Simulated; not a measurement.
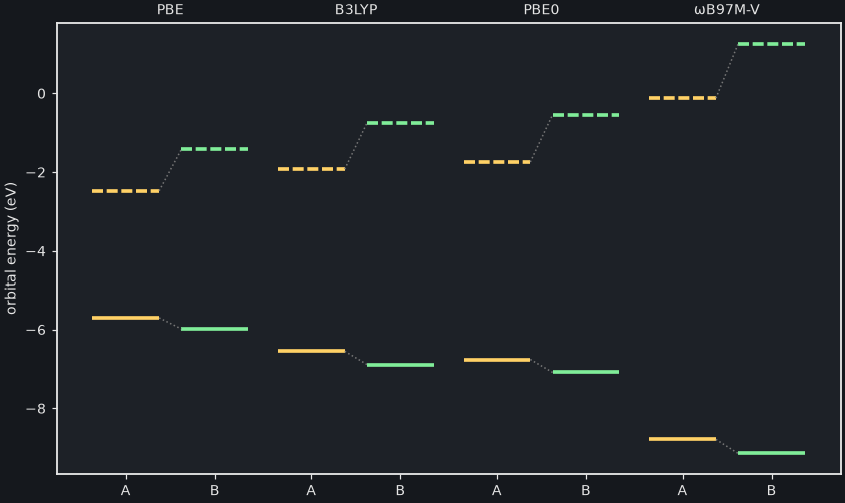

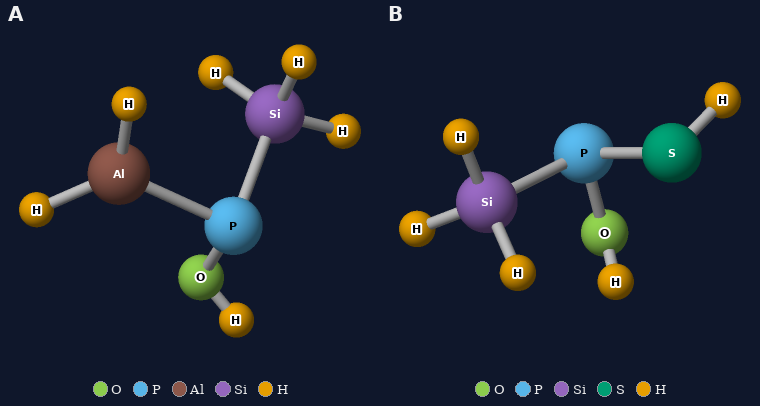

One change: A, AlSiPH₆O (SMILES O[P]([AlH2])[SiH3], trivalent P–OH tautomer), becomes B, SiPH₅SO (SMILES OP([SiH3])S, trivalent P–OH tautomer). AlH₂ on P is replaced by SH. HOMO (solid) and LUMO (dashed) computed in def2-TZVPP at PBE0-D4/def2-TZVP geometries, both minima by their frequencies, gas phase. Empty levels above zero depend strongly on the basis.

### What does the change do to HOMO and LUMO?

PBE: the HOMO falls by 0.28 eV, the LUMO rises by 1.05 eV, and the separation goes from 3.23 to 4.57 eV. B3LYP: the HOMO falls by 0.34 eV, the LUMO rises by 1.17 eV, and the separation goes from 4.63 to 6.14 eV. PBE0: the HOMO falls by 0.33 eV, the LUMO rises by 1.20 eV, and the separation goes from 5.02 to 6.55 eV. ωB97M-V: the HOMO falls by 0.36 eV, the LUMO rises by 1.38 eV, and the separation goes from 8.67 to 10.41 eV.

### Do the functionals agree on the effect?

They agree on the direction for both levels; the HOMO shift lies between −0.36 and −0.28 eV and the LUMO shift between 1.05 and 1.38 eV, while the separations themselves differ by up to 5.8 eV between functionals.
